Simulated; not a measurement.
# The potential across four layers of 1T-SnS₂

Four layers of 1T-SnS₂ between vacuum on both sides (PBEsol-D3(BJ), 18 × 18 k-points in the plane). The curve is the electrostatic potential energy of an electron, averaged over planes parallel to the surface; zero is the valence edge.

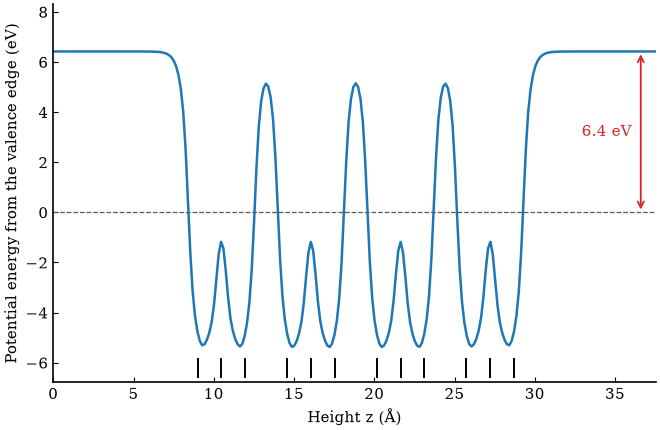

Away from the layers the potential is flat, and its height above the valence edge is the ionisation energy: 6.4 eV on both faces. The ticks at the foot mark the 12 atomic layers, 19.7 Å from the first to the last. Near the atoms the curve depends on how their cores are smoothed; only its flat parts count here. PBEsol puts the valence edge too high as a rule, so measured ionisation energies tend to be larger.

Unless a measurement is named, the values are calculated.

Cost of the run (SCF, bands and DOS, PBEsol-D3(BJ), SnS2, 12 atoms, k-mesh 18×18×1, cutoff 420 eV): 88 s of wall time on 4 threads of Arm Neoverse V1, shared host.
